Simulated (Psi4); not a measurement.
SnNH4Cl: single-point calculation (part 1 of 2)

The run: single-point calculation of SnNH4Cl. Method and program: PBE0/def2-TZVP, UKS, dispersion D4, core potentials def2 (Psi4 1.11).

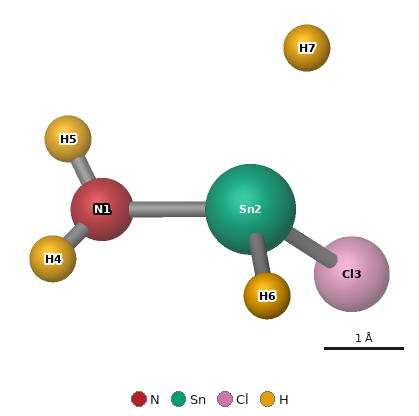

The structure (ball-and-stick view, seen on its broad side; atoms are numbered from 1 in the order of the input). Sticks mark near contacts.

## Input file (input.inp)
```
memory 1600 MB

molecule {
  0 1
  N     -1.407794    -0.132711    -0.593780
  Sn     0.127306    -0.071211     0.690520
  Cl     0.411406    -2.246111     1.492420
  H     -2.238494     0.372889    -0.325080
  H     -1.191394     0.052589    -1.561580
  H     -0.262194     0.864189     2.056020
  H      2.012400     0.416800    -0.355700
  symmetry c1
}

set basis def2-TZVP
set reference uks
set guess_mix true

set reference uhf
set stability_analysis follow
set max_attempts 5
energy("scf")
set reference uks
set stability_analysis none
set guess read
set guess_mix false

e, wfn = energy("pbe0-d4", return_wfn=True)
print_variables()
```

Run on 1 thread of AMD EPYC (Zen 3), 176 GiB of memory available, shared host.

Launched with:
```bash
psi4 -n 1 input.inp input.out
```

## Output
```
Psi4 1.11 release

   => Loading Basis Set <=

    Name: DEF2-TZVP
    Role: ORBITAL
    Keyword: BASIS

    !!!  WARNING: ECP capability is in beta. Please check occupations closely.  !!!

         ---------------------------------------------------------
                                   SCF
                              UHF Reference
                        1 Threads,   1525 MiB Core
         ---------------------------------------------------------

  ==> Geometry <==

    Molecular point group: c1
    Full point group: C1

    Geometry (in Angstrom), charge = 0, multiplicity = 1:

       Center              X                  Y                   Z               Mass
    ------------   -----------------  -----------------  -----------------  -----------------
         N           -1.455475535684     0.371731358611    -1.325281267066    14.003074004430
         SN           0.079624464316     0.433231358611    -0.040981267066   119.902201630000
         CL           0.363724464316    -1.741668641389     0.760918732934    34.968852682000
         H           -2.286175535684     0.877331358611    -1.056581267066     1.007825032230
         H           -1.239075535684     0.557031358611    -2.293081267066     1.007825032230
         H           -0.309875535684     1.368631358611     1.324518732934     1.007825032230
         H            1.964718464316     0.921242358611    -1.087201267066     1.007825032230

  Running in c1 symmetry.

  Rotational constants: A =      0.29493  B =      0.09136  C =      0.07407 [cm^-1]
  Rotational constants: A =   8841.87759  B =   2738.94724  C =   2220.69655 [MHz]
  Nuclear repulsion =  184.849558402358923

  Charge       = 0
  Multiplicity = 1
  Electrons    = 50
  Nalpha       = 25
  Nbeta        = 25

  ==> Algorithm <==

  SCF Algorithm Type is DF.
  DIIS enabled.
  MOM disabled.
  Fractional occupation disabled.
  Guess Type is SAD.
  Energy threshold   = 1.00e-06
  Density threshold  = 1.00e-06
  Integral threshold = 1.00e-12

  ==> Primary Basis <==

  Basis Set: DEF2-TZVP
    Blend: DEF2-TZVP
    Number of shells: 56
    Number of basis functions: 142
    Number of Cartesian functions: 161
    Spherical Harmonics?: true
    Max angular momentum: 3

  Core potential: DEF2-TZVP
    Number of shells: 4
    Number of ECP primitives: 18
    Number of ECP core electrons: 28
    Max angular momentum: 3

   => Loading Basis Set <=

    Name: (DEF2-TZVP AUX)
    Role: JKFIT
    Keyword: DF_BASIS_SCF

  ==> Integral Setup <==

  DFHelper Memory: AOs need 0.079 GiB; user supplied 1.118 GiB.
  SCF_SUBTYPE=INCORE selected. In-core MEM_DF algorithm will be used.
  Using in-core AOs.

  ==> MemDFJK: Density-Fitted J/K Matrices <==

    J tasked:                   Yes
    K tasked:                   Yes
    wK tasked:                   No
    Memory [MiB]:              1144
    Algorithm:                 Core
    Schwarz Cutoff:           1E-12
    Mask sparsity (%):       3.5211
    Fitting Condition:        1E-10

   => Auxiliary Basis Set <=

  Basis Set: (DEF2-TZVP AUX)
    Blend: DEF2-UNIVERSAL-JKFIT
    Number of shells: 133
    Number of basis functions: 495
    Number of Cartesian functions: 637
    Spherical Harmonics?: true
    Max angular momentum: 5

  Minimum eigenvalue in the overlap matrix is 2.0993230114E-03.
  Reciprocal condition number of the overlap matrix is 3.4090121747E-04.
    Using symmetric orthogonalization.

  ==> Pre-Iterations <==

  SCF Guess: Superposition of Atomic Densities via on-the-fly atomic UHF (no occupation information).

 WARNING: Atomic UHF is not converging! Try casting from a smaller basis or call Rob at CCMST.
   -------------------------
    Irrep   Nso     Nmo
   -------------------------
     A        142     142
   -------------------------
    Total     142     142
   -------------------------

  ==> Iterations <==

                           Total Energy        Delta E     RMS |[F,P]|

   @DF-UHF iter SAD:  -727.70405761238089   -7.27704e+02   0.00000e+00
  Mixing beta HOMO/LUMO orbitals (25,26)
   @DF-UHF iter   1:  -729.50111399792343   -1.79706e+00   4.38733e-03 DIIS/ADIIS
   @DF-UHF iter   2:  -729.10149988904811    3.99614e-01   5.78418e-03 DIIS/ADIIS
   @DF-UHF iter   3:  -729.33710509151592   -2.35605e-01   6.10508e-03 DIIS/ADIIS
   @DF-UHF iter   4:  -729.63839690328348   -3.01292e-01   1.04761e-03 DIIS/ADIIS
   @DF-UHF iter   5:  -729.66097068122360   -2.25738e-02   2.34151e-04 DIIS/ADIIS
   @DF-UHF iter   6:  -729.66373796582559   -2.76728e-03   1.12620e-04 DIIS/ADIIS
   @DF-UHF iter   7:  -729.66426150140819   -5.23536e-04   6.24448e-05 DIIS
   @DF-UHF iter   8:  -729.66446498553228   -2.03484e-04   3.94281e-05 DIIS
   @DF-UHF iter   9:  -729.66457787316858   -1.12888e-04   2.16853e-05 DIIS
   @DF-UHF iter  10:  -729.66462031389142   -4.24407e-05   1.41585e-05 DIIS
   @DF-UHF iter  11:  -729.66464179069351   -2.14768e-05   1.12300e-05 DIIS
   @DF-UHF iter  12:  -729.66466027913327   -1.84884e-05   9.61670e-06 DIIS
   @DF-UHF iter  13:  -729.66468025031008   -1.99712e-05   8.12391e-06 DIIS
   @DF-UHF iter  14:  -729.66470736312476   -2.71128e-05   5.72760e-06 DIIS
   @DF-UHF iter  15:  -729.66472429692374   -1.69338e-05   3.08104e-06 DIIS
   @DF-UHF iter  16:  -729.66472876129228   -4.46437e-06   1.02616e-06 DIIS
   @DF-UHF iter  17:  -729.66472897554104   -2.14249e-07   3.60269e-07 DIIS
  Energy and wave function converged.

    Wavefunction stable under totally symmetric rotations.
    Lowest totally symmetric eigenvalue: 0.022163
    Lowest UHF->UHF stability eigenvalues:
       A 0.022163

    Stability analysis over.

  ==> Post-Iterations <==

   @Spin Contamination Metric:   1.815497086E-08
   @S^2 Expected:                0.000000000E+00
   @S^2 Observed:                1.815497086E-08
   @S   Expected:                0.000000000E+00
   @S   Observed:                0.000000000E+00

    Orbital Energies [Eh]
    ---------------------

    Alpha Occupied:

       1A   -104.809059     2A    -15.558023     3A    -10.537772
       4A     -8.004345     5A     -8.003369     6A     -8.003359
       7A     -5.908320     8A     -4.100205     9A     -4.097923
      10A     -4.096836    11A     -1.374620    12A     -1.370142
      13A     -1.365796    14A     -1.362575    15A     -1.361114
      16A     -1.126505    17A     -1.057716    18A     -0.669653
      19A     -0.660247    20A     -0.528938    21A     -0.491208
      22A     -0.466649    23A     -0.446618    24A     -0.423262
      25A     -0.396553

    Alpha Virtual:

      26A      0.062348    27A      0.081465    28A      0.091577
      29A      0.134571    30A      0.163759    31A      0.175929
      32A      0.217120    33A      0.220236    34A      0.246264
      35A      0.306208    36A      0.306838    37A      0.348753
      38A      0.377623    39A      0.391009    40A      0.418860
      41A      0.471858    42A      0.502181    43A      0.510250
      44A      0.545717    45A      0.553339    46A      0.563427
      47A      0.572755    48A      0.586558    49A      0.647991
      50A      0.671811    51A      0.680372    52A      0.700582
      53A      0.704448    54A      0.707465    55A      0.742248
      56A      0.767628    57A      0.867686    58A      0.910469
      59A      0.946898    60A      0.962398    61A      0.968660
      62A      1.047044    63A      1.097512    64A      1.105395
      65A      1.156564    66A      1.196465    67A      1.247172
      68A      1.293602    69A      1.331111    70A      1.368289
      71A      1.376457    72A      1.408346    73A      1.434060
      74A      1.524569    75A      1.556719    76A      1.651973
      77A      1.783619    78A      1.789357    79A      1.831296
      80A      1.932156    81A      1.952008    82A      1.974764
      83A      2.052087    84A      2.140015    85A      2.142142
      86A      2.173902    87A      2.205229    88A      2.219964
      89A      2.239724    90A      2.251463    91A      2.267772
      92A      2.359077    93A      2.411483    94A      2.415165
      95A      2.424974    96A      2.428809    97A      2.464725
      98A      2.497683    99A      2.514950   100A      2.528722
     101A      2.548879   102A      2.580426   103A      2.600155
     104A      2.603935   105A      2.654610   106A      2.666151
     107A      2.691532   108A      2.737093   109A      2.762215
     110A      2.771671   111A      2.844334   112A      2.876539
     113A      2.900634   114A      2.935360   115A      3.016160
     116A      3.108014   117A      3.130745   118A      3.386066
     119A      3.498823   120A      4.011905   121A      4.425614
     122A      4.478403   123A      4.647703   124A      4.694723
     125A      4.764786   126A      5.105977   127A      5.110674
     128A      5.182711   129A      5.341567   130A      5.496928
     131A      5.742782   132A      6.101015   133A     11.517877
     134A     11.520360   135A     11.688851   136A     25.697595
     137A     32.931125   138A     36.975861   139A     37.449788
     140A     37.496252   141A     37.669460   142A    114.067392

    Beta Occupied:

       1A   -104.809057     2A    -15.558030     3A    -10.537770
       4A     -8.004339     5A     -8.003367     6A     -8.003358
       7A     -5.908320     8A     -4.100206     9A     -4.097922
      10A     -4.096836    11A     -1.374621    12A     -1.370141
      13A     -1.365796    14A     -1.362575    15A     -1.361114
      16A     -1.126517    17A     -1.057704    18A     -0.669653
      19A     -0.660252    20A     -0.528947    21A     -0.491195
      22A     -0.466648    23A     -0.446617    24A     -0.423276
      25A     -0.396568

    Beta Virtual:

      26A      0.062344    27A      0.081466    28A      0.091577
      29A      0.134571    30A      0.163759    31A      0.175930
      32A      0.217119    33A      0.220238    34A      0.246262
      35A      0.306209    36A      0.306840    37A      0.348750
      38A      0.377623    39A      0.391009    40A      0.418860
      41A      0.471855    42A      0.502181    43A      0.510251
      44A      0.545719    45A      0.553342    46A      0.563428
      47A      0.572757    48A      0.586556    49A      0.647991
      50A      0.671813    51A      0.680372    52A      0.700585
      53A      0.704446    54A      0.707465    55A      0.742250
      56A      0.767630    57A      0.867687    58A      0.910469
      59A      0.946899    60A      0.962400    61A      0.968660
      62A      1.047045    63A      1.097514    64A      1.105397
      65A      1.156566    66A      1.196465    67A      1.247174
      68A      1.293603    69A      1.331109    70A      1.368288
      71A      1.376457    72A      1.408346    73A      1.434058
      74A      1.524569    75A      1.556718    76A      1.651971
      77A      1.783610    78A      1.789350    79A      1.831292
      80A      1.932155    81A      1.952008    82A      1.974764
      83A      2.052081    84A      2.140016    85A      2.142143
      86A      2.173901    87A      2.205230    88A      2.219968
      89A      2.239728    90A      2.251467    91A      2.267773
      92A      2.359077    93A      2.411486    94A      2.415168
      95A      2.424974    96A      2.428810    97A      2.464726
      98A      2.497683    99A      2.514952   100A      2.528715
     101A      2.548882   102A      2.580425   103A      2.600156
     104A      2.603937   105A      2.654611   106A      2.666150
     107A      2.691529   108A      2.737092   109A      2.762215
     110A      2.771670   111A      2.844335   112A      2.876538
     113A      2.900634   114A      2.935361   115A      3.016158
     116A      3.108012   117A      3.130746   118A      3.386066
     119A      3.498822   120A      4.011905   121A      4.425609
     122A      4.478399   123A      4.647699   124A      4.694720
     125A      4.764783   126A      5.105967   127A      5.110665
     128A      5.182701   129A      5.341560   130A      5.496920
     131A      5.742779   132A      6.101013   133A     11.517878
     134A     11.520361   135A     11.688857   136A     25.697597
     137A     32.931120   138A     36.975861   139A     37.449789
     140A     37.496252   141A     37.669460   142A    114.067392

    Final Occupation by Irrep:
              A
    DOCC [    25 ]
    SOCC [     0 ]
    NA   [    25 ]
    NB   [    25 ]

  @DF-UHF Final Energy:  -729.66472897554104

   => Energetics <=

    Nuclear Repulsion Energy =            184.8495584023589231
    One-Electron Energy =               -1456.5869292657014284
    Two-Electron Energy =                 542.0726418878014101
    Total Energy =                       -729.6647289755410384

  UHF NO Occupations:
  HONO-2 :   23  A 2.0000000
  HONO-1 :   24  A 2.0000000
  HONO-0 :   25  A 2.0000000
  LUNO+0 :   26  A 0.0000000
  LUNO+1 :   27  A 0.0000000
  LUNO+2 :   28  A 0.0000000
  LUNO+3 :   29  A 0.0000000

Computation Completed

Properties will be evaluated at   0.000000,   0.000000,   0.000000 [a0]

Properties computed using the SCF density matrix

 Multipole Moments:

 ------------------------------------------------------------------------------------
     Multipole            Electronic (a.u.)      Nuclear  (a.u.)        Total (a.u.)
 ------------------------------------------------------------------------------------

 L = 1.  Multiply by 2.5417464519 to convert [e a0] to [Debye]
 Dipole X            :          7.2881063           -7.7926311           -0.5045248
 Dipole Y            :         27.2579095          -25.9854748            1.2724347
 Dipole Z            :          0.3706637           -0.6713882           -0.3007245
 Magnitude           :                                                    1.4014530

 ------------------------------------------------------------------------------------

	total time  =         12 seconds =       0.20 minutes

   => Loading Basis Set <=

    Name: DEF2-TZVP
    Role: ORBITAL
    Keyword: BASIS

    !!!  WARNING: ECP capability is in beta. Please check occupations closely.  !!!

   => PBE0-D4(BJ,EEQ)ATM: Empirical Dispersion <=

        a1 =       0.400856
        a2 =       5.029288
       alp =      16.000000
        s6 =       1.000000
        s8 =       1.200655
        s9 =       1.000000
        ga =       3.000000
        gc =       2.000000
        wf =       6.000000

         ---------------------------------------------------------
                                   SCF
                              UKS Reference
                        1 Threads,   1525 MiB Core
         ---------------------------------------------------------

  ==> Geometry <==

    Molecular point group: c1
    Full point group: C1

    Geometry (in Angstrom), charge = 0, multiplicity = 1:
```

The Psi4 run behind this (7 atoms in its input) took 31 s of wall time on one thread of AMD EPYC 7R43 (Zen 3). The machine was shared with other jobs.
